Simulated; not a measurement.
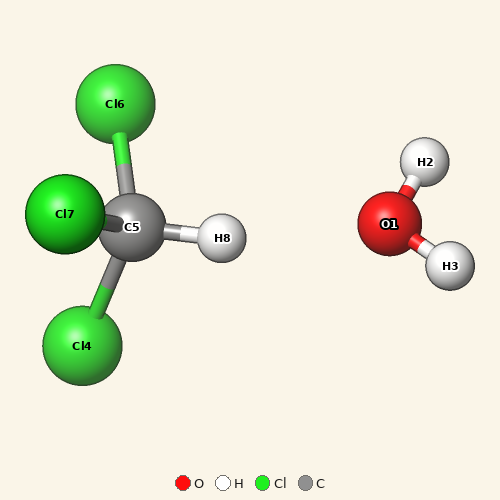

The system is the pair H₂O···CHCl₃; the picture shows the reference structure. The turn is about an axis along (−0.94, 0.33, 0.05) in the frame of the relaxed pair, normal to the line between the partners. Coordinates scanned: (1) distance H8···O1; (2) turn of O1, H2, H3 about its own atom O1. The grid has 9 × 8 points. Points are written as (first, second). Energies: kcal/mol, counted from the lowest grid point. Energies and slopes of some neighbouring points disagree (a jump in structure or state, or too coarse a mesh). Method: RKS PBE-D4/def2-SVPD.

Its coordinates:

```xyz
8

O    -0.1234   -0.0460   -1.8678
H     0.1472    0.7901   -2.2827
H    -0.3721   -0.6310   -2.6022
Cl   -1.5414   -0.2346    2.0194
C     0.0560   -0.0443    1.2456
Cl    0.6766    1.6213    1.4576
Cl    1.2208   -1.2447    1.8694
H    -0.0639   -0.2107    0.1608
```

Range: distance H8···O1 from 1.710 to 3.710 Å; turn of O1, H2, H3 about its own atom O1 from −180 to 135°.

### What will the energy surface look like?

The lowest grid point is at (1.997 Å, 0°). Some other grid points that lie below all their computed neighbours, which need not make them true minima: (3.047 Å, −180°) (5.3 kcal/mol higher). The highest grid point, (1.710 Å, 135°), lies 56.9 kcal/mol above the lowest.

| second ↓, first → | 1.710 | 1.819 | 1.997 | 2.217 | 2.468 | 2.746 | 3.047 | 3.369 | 3.710 |
| --- | --- | --- | --- | --- | --- | --- | --- | --- | --- |
| 135 | 56.9 | 37.7 | 21.0 | 12.0 | 8.1 | 6.5 | 6.0 | 5.8 | 5.7 |
| 90 | 15.7 | 11.7 | 7.9 | 5.7 | 4.8 | 4.7 | 4.8 | 5.1 | 5.2 |
| 45 | 4.0 | 2.5 | 1.5 | 1.4 | 1.9 | 2.6 | 3.3 | 3.9 | 4.4 |
| 0 | 1.9 | 0.7 | 0.0 | 0.2 | 1.0 | 2.0 | 2.8 | 3.5 | 4.1 |
| −45 | 4.8 | 3.2 | 2.0 | 1.7 | 2.0 | 2.7 | 3.4 | 4.0 | 4.4 |
| −90 | 27.8 | 19.9 | 12.3 | 7.8 | 5.8 | 5.2 | 5.1 | 5.2 | 5.3 |
| −135 | 44.8 | 30.8 | 17.9 | 10.7 | 7.4 | 6.2 | 5.8 | 5.7 | 5.7 |
| −180 | 22.3 | 16.6 | 10.8 | 7.4 | 5.8 | 5.3 | 5.3 | 5.4 | 5.6 |

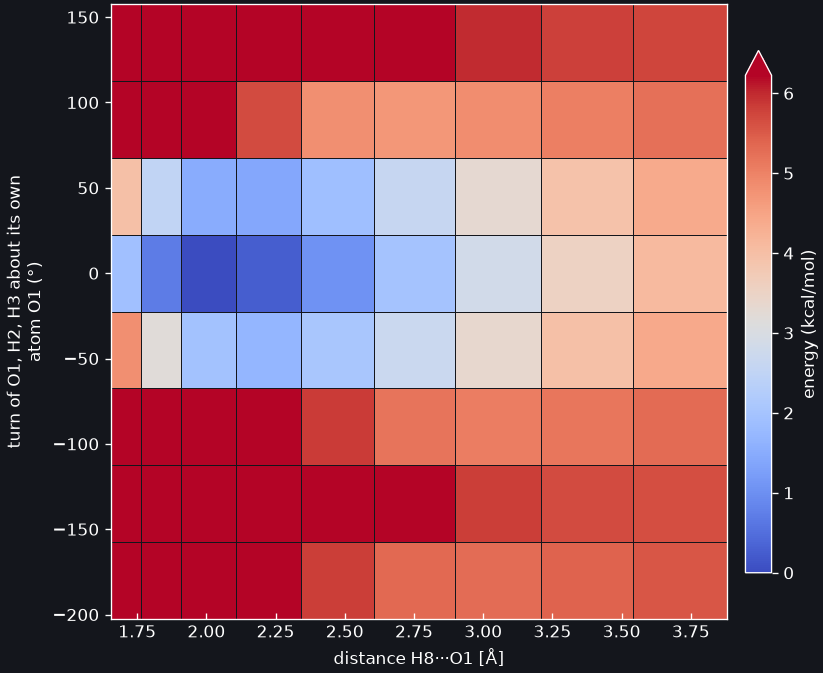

In the figure: one coloured cell a grid point, one colour for all values above the top of the scale.

Each point was launched as `dft run input.yaml --threads 1 --pin off --max-ram 2560MiB --backend cpu --events-out ev --progress --plain --runs-dir out`. The whole map (72 points run) took 8.9 min on 1 thread of Intel(R) Xeon(R) Platinum 8488C (Sapphire Rapids), with other jobs on the host.
